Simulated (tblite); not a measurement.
Geometry relaxation, with input and output: AlN$_{2}$H$_{5}$O

- system: AlN$_{2}$H$_{5}$O
- method: GFN1-xTB, R-SCC (tblite 0.8.0)

The geometry comes from this level: GFN2-xTB.

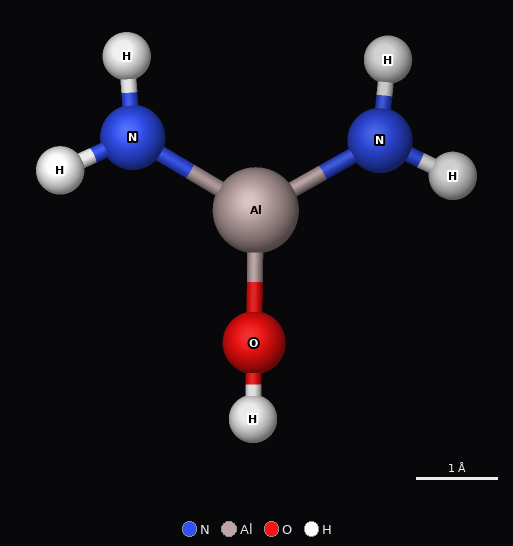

Fig. 1: The starting structure (ball-and-stick view, seen on its broad side). Sticks mark near contacts.

The input (calc.py)
```python
"""GFN1-xTB geometry optimisation"""
import json
import numpy as np
from tblite.interface import Calculator
from tblite.interface import symbols_to_numbers
from scipy.optimize import minimize

symbols = list(map(str, np.loadtxt("start.xyz", skiprows=2, usecols=0, dtype=str, ndmin=1)))
numbers = np.array(symbols_to_numbers(symbols))
positions = np.loadtxt("start.xyz", skiprows=2, usecols=(1, 2, 3), ndmin=2) / 0.529177210903

xtb = Calculator("GFN1-xTB", numbers, positions, charge=0, uhf=0)
xtb.set("verbosity", 0)
xtb.set("accuracy", 0.01)
last, frames, energies, grads = [None], [], [], []

def fun(x):
    xtb.update(x.reshape(-1, 3))
    last[0] = xtb.singlepoint(last[0])
    return float(last[0].get('energy')), last[0].get('gradient').ravel()

def show(x):
    e, g = fun(x)
    frames.append(x.reshape(-1, 3).tolist())
    energies.append(e)
    grads.append(g.reshape(-1, 3).tolist())
    print(f"{len(energies) - 1:4d} {e:16.9f} {np.abs(g).max():12.3e} {np.linalg.norm(g):12.3e}")

print("step      energy/Eh       max grad     grad norm")
show(positions.ravel())
opt = minimize(fun, positions.ravel(), jac=True, method="BFGS", callback=show, options={"gtol": 3e-05, "maxiter": 500})
print("converged:", opt.success, "-", opt.message)
fun(opt.x)
sp = last[0]
final = opt.x.reshape(-1, 3)
print("final geometry (angstrom)")
for s, p in zip(symbols, final * 0.529177210903):
    print(f"{s:<2} {p[0]:12.6f} {p[1]:12.6f} {p[2]:12.6f}")
print(f"Total energy: {sp.get('energy') * 27.211386:.8f} eV")
eps = np.atleast_2d(sp.get("orbital-energies")) * 27.211386
occ = np.atleast_2d(sp.get("orbital-occupations"))
filled = occ.sum(axis=0) if eps.shape[0] == 1 else occ[0]
homo = np.nonzero(filled > 0.5)[0].max()
print("  MO   occupation   energy/eV")
for i in range(max(0, homo - 4), min(eps.shape[1], homo + 5)):
    print(f"{i + 1:4d} {filled[i]:10.4f} {eps[0, i]:12.4f}")
mu = sp.get("dipole") * 2.541746
print(f"Dipole moment: {np.linalg.norm(mu):.4f} D, components " + " ".join(f"{c:.4f}" for c in mu))
q = sp.get("charges")
print("Charges:", " ".join(f"{s}{i + 1}={c:+.4f}" for i, (s, c) in enumerate(zip(symbols, q))))
out = {k: np.asarray(sp.get(k)).tolist() for k in ("energy", "gradient", "charges", "dipole", "orbital-energies", "orbital-occupations")}
out.update(symbols=symbols, positions=(positions * 0.529177210903).tolist(), final=final.tolist(), frames=frames, step_energies=energies, grads=grads, success=bool(opt.success))
json.dump(out, open("results.json", "w"))
```

File start.xyz
```
9

N     -0.526160     1.036030    -1.200820
Al    -0.118600     0.038600     0.216110
N      1.168160    -1.187830     0.110110
O     -0.923790     0.252240     1.631930
H     -0.073140     0.981210    -2.098910
H     -1.235760     1.752990    -1.219860
H      1.403910    -1.843990     0.838980
H      1.685140    -1.408280    -0.726160
H     -1.379760     0.379040     2.448620
```

Launched with:
```bash
python calc.py
```

What the program printed
```
step      energy/Eh       max grad     grad norm
   0    -15.175360716    1.479e-02    2.126e-02
   1    -15.175689257    7.563e-03    1.235e-02
   2    -15.175902128    2.201e-03    4.222e-03
   3    -15.175923557    1.949e-03    3.568e-03
   4    -15.175951361    1.521e-03    3.449e-03
   5    -15.175976474    1.319e-03    3.391e-03
   6    -15.175997416    1.620e-03    3.516e-03
   7    -15.176023568    2.089e-03    4.453e-03
   8    -15.176068815    2.677e-03    6.414e-03
   9    -15.176147103    4.535e-03    9.460e-03
  10    -15.176254227    6.725e-03    1.394e-02
  11    -15.176392077    7.219e-03    1.479e-02
  12    -15.176621680    6.205e-03    1.261e-02
  13    -15.176918954    2.772e-03    8.949e-03
  14    -15.177036897    3.174e-03    8.815e-03
  15    -15.177218581    4.191e-03    1.046e-02
  16    -15.177477171    5.634e-03    1.354e-02
  17    -15.177605950    9.844e-03    1.817e-02
  18    -15.177818175    6.330e-03    1.458e-02
  19    -15.178101908    3.673e-03    8.101e-03
  20    -15.178207335    3.681e-03    7.611e-03
  21    -15.178329815    4.257e-03    9.452e-03
  22    -15.178537821    5.666e-03    1.223e-02
  23    -15.178852284    6.911e-03    1.527e-02
  24    -15.179166570    8.035e-03    1.483e-02
  25    -15.179366429    5.046e-03    8.871e-03
  26    -15.179426185    3.588e-03    6.293e-03
  27    -15.179470793    1.810e-03    4.128e-03
  28    -15.179484312    1.178e-03    2.394e-03
  29    -15.179493649    6.850e-04    1.892e-03
  30    -15.179505548    1.411e-03    2.240e-03
  31    -15.179513250    1.480e-03    2.412e-03
  32    -15.179523909    1.166e-03    2.328e-03
  33    -15.179535793    7.027e-04    1.958e-03
  34    -15.179544996    5.508e-04    1.446e-03
  35    -15.179548882    3.939e-04    1.152e-03
  36    -15.179550824    4.595e-04    1.012e-03
  37    -15.179553126    4.703e-04    8.961e-04
  38    -15.179555833    3.409e-04    8.246e-04
  39    -15.179557874    4.105e-04    7.831e-04
  40    -15.179559018    4.242e-04    7.444e-04
  41    -15.179560043    3.916e-04    7.239e-04
  42    -15.179561700    3.235e-04    7.496e-04
  43    -15.179564361    3.367e-04    8.375e-04
  44    -15.179568155    4.731e-04    9.398e-04
  45    -15.179570688    3.943e-04    8.105e-04
  46    -15.179571911    2.139e-04    5.664e-04
  47    -15.179572383    1.503e-04    4.683e-04
  48    -15.179572901    1.959e-04    4.936e-04
  49    -15.179573759    2.934e-04    6.422e-04
  50    -15.179575169    3.802e-04    8.472e-04
  51    -15.179577215    4.134e-04    9.702e-04
  52    -15.179578598    3.420e-04    7.390e-04
  53    -15.179579193    1.624e-04    3.964e-04
  54    -15.179579415    1.295e-04    2.985e-04
  55    -15.179579579    1.477e-04    3.537e-04
  56    -15.179579861    1.928e-04    4.647e-04
  57    -15.179580351    2.702e-04    6.005e-04
  58    -15.179581172    3.690e-04    7.297e-04
  59    -15.179582340    4.163e-04    7.570e-04
  60    -15.179583020    3.024e-04    5.264e-04
  61    -15.179583321    1.240e-04    2.349e-04
  62    -15.179583407    6.373e-05    1.591e-04
  63    -15.179583447    8.170e-05    1.735e-04
  64    -15.179583517    9.503e-05    2.021e-04
  65    -15.179583640    1.046e-04    2.388e-04
  66    -15.179583849    1.389e-04    2.763e-04
  67    -15.179584169    1.617e-04    2.906e-04
  68    -15.179584424    1.251e-04    2.240e-04
  69    -15.179584525    5.933e-05    1.307e-04
  70    -15.179584566    4.515e-05    8.293e-05
  71    -15.179584577    4.517e-05    8.342e-05
  72    -15.179584595    4.483e-05    9.047e-05
  73    -15.179584627    4.951e-05    1.038e-04
  74    -15.179584685    6.799e-05    1.241e-04
  75    -15.179584792    9.048e-05    1.536e-04
  76    -15.179584982    1.185e-04    1.948e-04
  77    -15.179585302    1.519e-04    2.486e-04
  78    -15.179585767    1.821e-04    3.101e-04
  79    -15.179586130    1.610e-04    2.951e-04
  80    -15.179586431    8.441e-05    1.924e-04
  81    -15.179586562    6.833e-05    1.433e-04
  82    -15.179586597    5.291e-05    1.363e-04
  83    -15.179586640    6.764e-05    1.391e-04
  84    -15.179586715    8.771e-05    1.674e-04
  85    -15.179586852    1.133e-04    2.242e-04
  86    -15.179587115    1.506e-04    3.203e-04
  87    -15.179588893    8.331e-04    1.467e-03
  88    -15.179590522    1.203e-03    2.073e-03
  89    -15.179593411    1.462e-03    2.492e-03
  90    -15.179598410    1.801e-03    3.011e-03
  91    -15.179606408    1.705e-03    2.844e-03
  92    -15.179611366    3.843e-03    6.017e-03
  93    -15.179619846    2.981e-03    4.664e-03
  94    -15.179633257    1.474e-03    2.353e-03
  95    -15.179647207    1.089e-03    1.689e-03
  96    -15.179650372    8.270e-04    1.275e-03
  97    -15.179652560    5.425e-04    8.812e-04
  98    -15.179653443    2.621e-04    5.586e-04
  99    -15.179654227    2.649e-04    6.002e-04
 100    -15.179655334    4.082e-04    7.660e-04
 101    -15.179657217    5.724e-04    9.607e-04
 102    -15.179660488    6.967e-04    1.125e-03
 103    -15.179665956    7.576e-04    1.212e-03
 104    -15.179673618    8.375e-04    1.314e-03
 105    -15.179677466    9.551e-04    1.452e-03
 106    -15.179679620    3.439e-04    5.627e-04
 107    -15.179680774    8.025e-04    1.148e-03
 108    -15.179681718    8.616e-05    2.015e-04
 109    -15.179681811    2.307e-05    5.221e-05
converged: True - Optimization terminated successfully.
final geometry (angstrom)
N     -0.373827     1.235630    -1.185604
Al    -0.121236     0.006802     0.110921
N      1.322654    -1.085246     0.198521
O     -0.968342     0.348889     1.540018
H     -0.204742     0.943380    -2.140873
H     -1.287918     1.673998    -1.167763
H      1.251560    -1.835000     0.876736
H      1.642533    -1.501890    -0.667470
H     -1.260682     0.213447     2.435514
Total energy: -413.06018111 eV
  MO   occupation   energy/eV
   8     2.0000     -13.2515
   9     2.0000     -12.9790
  10     2.0000     -12.1171
  11     2.0000     -11.0214
  12     2.0000     -10.5108
  13     0.0000      -6.3220
  14     0.0000      -2.8410
  15     0.0000      -2.7385
  16     0.0000      -2.5994
Dipole moment: 3.7335 D, components -1.6207 -3.1148 -1.2692
Charges: N1=-0.5326 Al2=+0.5518 N3=-0.5427 O4=-0.6239 H5=+0.1962 H6=+0.2067 H7=+0.2014 H8=+0.1975 H9=+0.3455
```

Trajectory as extended XYZ (Å, eV, eV/Å), 12 of the 110 frames kept, from step=0 to step=109
```
9
Properties=species:S:1:pos:R:3:forces:R:3 step=0 energy=-412.94260
N    -0.5262    1.0360   -1.2008   -0.0915   0.1137  -0.0365
Al   -0.1186    0.0386    0.2161    0.4120  -0.1556  -0.7603
N     1.1682   -1.1878    0.1101    0.1001  -0.0518   0.0736
O    -0.9238    0.2522    1.6319   -0.2701   0.0797   0.4704
H    -0.0731    0.9812   -2.0989    0.0084  -0.0172   0.0210
H    -1.2358    1.7530   -1.2199    0.0416  -0.0420   0.0247
H     1.4039   -1.8440    0.8390   -0.0353   0.0342  -0.0212
H     1.6851   -1.4083   -0.7262   -0.0330   0.0016  -0.0042
H    -1.3798    0.3790    2.4486   -0.1322   0.0375   0.2323
9
Properties=species:S:1:pos:R:3:forces:R:3 step=10 energy=-412.96692
N    -0.5300    1.0611   -1.2112    0.1584  -0.0820   0.0920
Al   -0.1399    0.0014    0.1918    0.1944  -0.1012  -0.3458
N     1.2517   -1.1522    0.1375    0.0766   0.0821  -0.0371
O    -0.9316    0.2623    1.6464    0.0847  -0.0149  -0.1370
H    -0.0854    0.9975   -2.1183   -0.1226  -0.0093   0.1893
H    -1.2471    1.7706   -1.2206    0.0295  -0.0781   0.0037
H     1.3915   -1.8678    0.8425   -0.1068   0.1213  -0.1616
H     1.6821   -1.4548   -0.7331   -0.2362   0.0711   0.2689
H    -1.3912    0.3820    2.4649   -0.0780   0.0109   0.1276
9
Properties=species:S:1:pos:R:3:forces:R:3 step=20 energy=-413.02006
N    -0.4613    1.1153   -1.1707    0.1893   0.1484   0.0214
Al   -0.1356   -0.0588    0.1430   -0.0269   0.0971  -0.0512
N     1.3472   -1.0775    0.1789   -0.0469   0.0733  -0.0153
O    -0.9032    0.2595    1.6040   -0.0159  -0.0045   0.0561
H    -0.1208    0.9717   -2.1095   -0.1188  -0.0069  -0.0375
H    -1.2653    1.7257   -1.1838   -0.0259  -0.1158  -0.0476
H     1.3112   -1.8424    0.8409    0.0367  -0.0766  -0.0079
H     1.6018   -1.4609   -0.7221    0.0763  -0.1113  -0.0115
H    -1.3740    0.3675    2.4194   -0.0679  -0.0037   0.0935
9
Properties=species:S:1:pos:R:3:forces:R:3 step=30 energy=-413.05539
N    -0.3703    1.2181   -1.1649   -0.0458   0.0091  -0.0206
Al   -0.1326   -0.0205    0.1338    0.0300   0.0284  -0.0289
N     1.3307   -1.0803    0.1690    0.0061   0.0050  -0.0009
O    -0.9025    0.2529    1.6136    0.0096   0.0120  -0.0223
H    -0.1655    0.9384   -2.1186   -0.0131  -0.0056   0.0725
H    -1.2865    1.6524   -1.1770    0.0137  -0.0001  -0.0020
H     1.3034   -1.8392    0.8392   -0.0039  -0.0220   0.0142
H     1.6111   -1.4788   -0.7190    0.0151  -0.0226  -0.0044
H    -1.3878    0.3570    2.4238   -0.0117  -0.0042  -0.0076
9
Properties=species:S:1:pos:R:3:forces:R:3 step=40 energy=-413.05684
N    -0.3767    1.2293   -1.1596   -0.0038  -0.0080  -0.0104
Al   -0.1168   -0.0108    0.1321   -0.0027   0.0144  -0.0109
N     1.3377   -1.0858    0.1681   -0.0031   0.0068   0.0029
O    -0.8990    0.2606    1.6058    0.0077   0.0012   0.0000
H    -0.1735    0.9332   -2.1071    0.0046   0.0065  -0.0080
H    -1.2965    1.6549   -1.1775   -0.0001  -0.0064   0.0218
H     1.2971   -1.8420    0.8416   -0.0040  -0.0020  -0.0001
H     1.6193   -1.4919   -0.7165    0.0028  -0.0078   0.0075
H    -1.3916    0.3524    2.4132   -0.0013  -0.0046  -0.0027
9
Properties=species:S:1:pos:R:3:forces:R:3 step=50 energy=-413.05728
N    -0.3764    1.2333   -1.1630    0.0095  -0.0139   0.0155
Al   -0.1077   -0.0063    0.1277   -0.0014   0.0078  -0.0196
N     1.3422   -1.0872    0.1711   -0.0052   0.0098   0.0022
O    -0.8902    0.2657    1.6012    0.0019  -0.0023  -0.0047
H    -0.1828    0.9429   -2.1141    0.0000   0.0028  -0.0096
H    -1.3011    1.6477   -1.1640   -0.0147   0.0120   0.0015
H     1.2856   -1.8401    0.8472    0.0055  -0.0107   0.0066
H     1.6232   -1.5014   -0.7097    0.0051  -0.0071   0.0024
H    -1.3929    0.3454    2.4036   -0.0006   0.0017   0.0058
9
Properties=species:S:1:pos:R:3:forces:R:3 step=59 energy=-413.05748
N    -0.3795    1.2332   -1.1637   -0.0113   0.0151  -0.0214
Al   -0.1083   -0.0097    0.1205    0.0056  -0.0127   0.0106
N     1.3417   -1.0904    0.1732    0.0003  -0.0060  -0.0004
O    -0.8884    0.2656    1.5951   -0.0036  -0.0019  -0.0014
H    -0.1901    0.9536   -2.1191   -0.0019   0.0004   0.0080
H    -1.3030    1.6517   -1.1570    0.0095  -0.0018   0.0028
H     1.2846   -1.8392    0.8543    0.0018   0.0061  -0.0052
H     1.6316   -1.5096   -0.7026   -0.0036   0.0012   0.0088
H    -1.3886    0.3448    2.3993    0.0031  -0.0003  -0.0017
9
Properties=species:S:1:pos:R:3:forces:R:3 step=69 energy=-413.05754
N    -0.3795    1.2357   -1.1656    0.0020  -0.0017   0.0031
Al   -0.1057   -0.0100    0.1172   -0.0018   0.0006  -0.0012
N     1.3438   -1.0910    0.1747   -0.0009   0.0005  -0.0007
O    -0.8917    0.2621    1.5894    0.0000   0.0021   0.0004
H    -0.1968    0.9567   -2.1221   -0.0008  -0.0012  -0.0011
H    -1.3024    1.6548   -1.1516    0.0003   0.0013  -0.0001
H     1.2838   -1.8366    0.8589    0.0004   0.0008   0.0018
H     1.6331   -1.5155   -0.6985    0.0007  -0.0003  -0.0016
H    -1.3846    0.3438    2.3976    0.0001  -0.0022  -0.0007
9
Properties=species:S:1:pos:R:3:forces:R:3 step=79 energy=-413.05758
N    -0.3769    1.2346   -1.1672   -0.0040   0.0032  -0.0083
Al   -0.1088   -0.0117    0.1149    0.0031  -0.0006   0.0017
N     1.3425   -1.0902    0.1733    0.0026  -0.0018   0.0014
O    -0.8950    0.2694    1.5854   -0.0045   0.0013   0.0006
H    -0.2046    0.9521   -2.1249    0.0005   0.0013   0.0028
H    -1.2947    1.6647   -1.1473    0.0020  -0.0017   0.0001
H     1.2891   -1.8296    0.8648    0.0001  -0.0007  -0.0045
H     1.6319   -1.5203   -0.6972   -0.0029   0.0008   0.0052
H    -1.3836    0.3312    2.3981    0.0033  -0.0018   0.0009
9
Properties=species:S:1:pos:R:3:forces:R:3 step=89 energy=-413.05778
N    -0.3760    1.2356   -1.1716    0.0013  -0.0017   0.0228
Al   -0.1039   -0.0053    0.1155   -0.0046  -0.0030  -0.0052
N     1.3452   -1.0900    0.1803   -0.0160   0.0016   0.0073
O    -0.9164    0.2864    1.5702   -0.0384   0.0126   0.0730
H    -0.2038    0.9533   -2.1290   -0.0032  -0.0025  -0.0053
H    -1.2962    1.6608   -1.1481    0.0081  -0.0046  -0.0073
H     1.2840   -1.8359    0.8642   -0.0050   0.0088   0.0056
H     1.6293   -1.5175   -0.6928    0.0121  -0.0003  -0.0155
H    -1.3623    0.3127    2.4112    0.0457  -0.0109  -0.0752
9
Properties=species:S:1:pos:R:3:forces:R:3 step=99 energy=-413.05943
N    -0.3701    1.2322   -1.1776    0.0012   0.0002   0.0009
Al   -0.1156   -0.0015    0.1139   -0.0037   0.0042  -0.0025
N     1.3313   -1.0907    0.1915   -0.0017   0.0028  -0.0009
O    -0.9671    0.3473    1.5377    0.0115  -0.0079  -0.0007
H    -0.2085    0.9493   -2.1368    0.0009  -0.0050  -0.0045
H    -1.2861    1.6658   -1.1466   -0.0035   0.0084  -0.0105
H     1.2817   -1.8378    0.8743   -0.0136   0.0040   0.0024
H     1.6315   -1.5100   -0.6805    0.0055   0.0019   0.0046
H    -1.2971    0.2455    2.4241    0.0034  -0.0084   0.0110
9
Properties=species:S:1:pos:R:3:forces:R:3 step=109 energy=-413.06018
N    -0.3738    1.2356   -1.1856   -0.0002   0.0006  -0.0006
Al   -0.1212    0.0068    0.1109    0.0007  -0.0004   0.0010
N     1.3227   -1.0853    0.1985   -0.0007   0.0012   0.0002
O    -0.9683    0.3489    1.5400    0.0006  -0.0006  -0.0007
H    -0.2047    0.9434   -2.1409    0.0005   0.0000  -0.0003
H    -1.2879    1.6740   -1.1678   -0.0006   0.0003  -0.0001
H     1.2516   -1.8350    0.8767    0.0001  -0.0003   0.0003
H     1.6425   -1.5019   -0.6675   -0.0003  -0.0006  -0.0002
H    -1.2607    0.2135    2.4355   -0.0001  -0.0001   0.0004
```

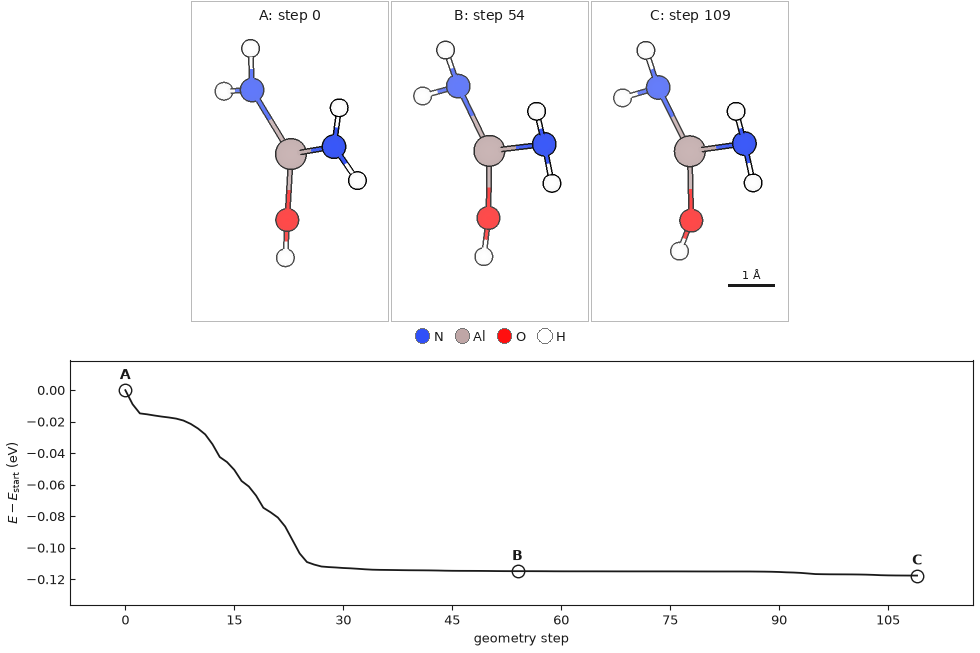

Fig. 2: Frames of the relaxation (ball-and-stick view, seen at a tilt) above the curves, on which the letters mark them (steps are counted from 0).

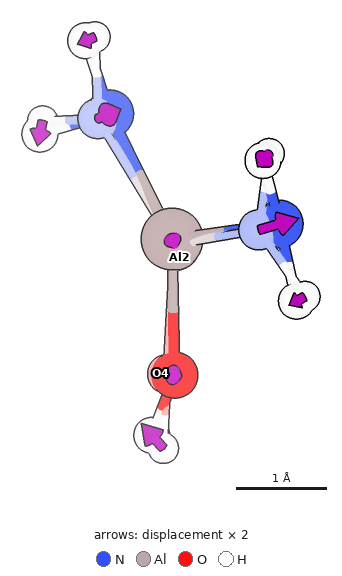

Fig. 3: Start (faint) and end (solid) with the displacements as pink arrows, magnified 2 times (ball-and-stick view, seen at a tilt). The two geometries are laid on each other by the best rigid fit. After 109 geometry steps the energy has fallen by 0.118 eV. The largest force component goes from 0.76 to 0.0012 eV/Å. The largest move after the best rigid fit is that of N1, 0.25 Å. By element the largest moves are N 0.25 Å, H 0.20 Å, O 0.14 Å, Al 0.11 Å. Among the contacts that change: Al2–O4 1.643 → 1.696 Å, Al2–N3 1.781 → 1.812 Å, N1–Al2 1.780 → 1.804 Å, O4–H9 0.944 → 0.952 Å. Among the angles that change: Al2–O4–H9 179.5° → 156.6°, Al2–N1–H6 125.0° → 114.1°, Al2–N3–H7 125.0° → 115.0°. (Atoms are counted from 1 in the order of the input.)

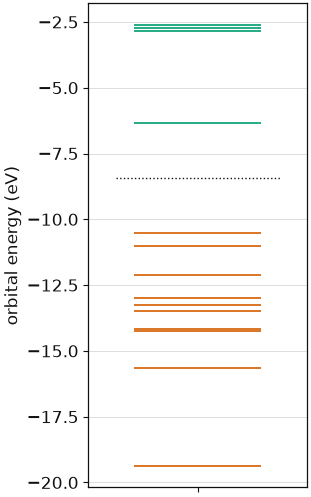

Fig. 4: Orbital energies near the frontier; the dotted line parts filled from empty levels, and levels within 0.02 eV of each other stand side by side. Highest filled −10.51 eV, lowest empty −6.32 eV, 4.19 eV apart.

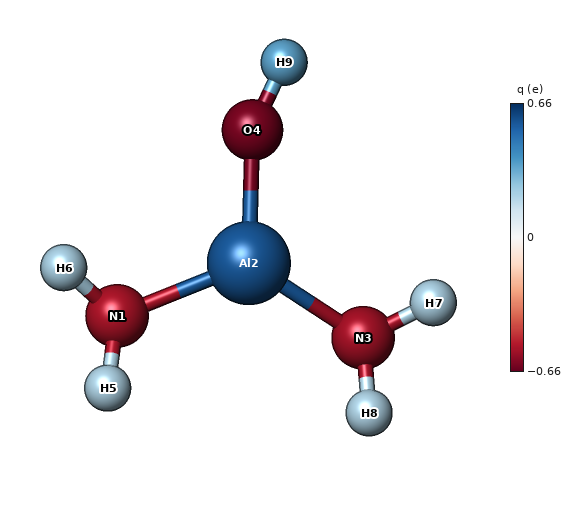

Fig. 5: Mulliken charges, as the colour of each atom (ball-and-stick view, seen at an oblique angle; atoms are numbered from 1 in the order of the input). By element: N −0.54 to −0.53, Al +0.55, O −0.62 and H +0.20 to +0.35 e.

Key numbers

```csv
quantity,value
outcome,converged
total energy,−15.179682 hartree
basis functions,31
largest force,0.001 eV/Å
HOMO,−10.51 eV
LUMO,−6.32 eV
dipole moment,3.73 D
hardware,"1 thread of Intel Xeon @ 2.70GHz, 189 GiB of memory available, shared host"
wall time,1.8 s
peak memory,0.085 GiB
```
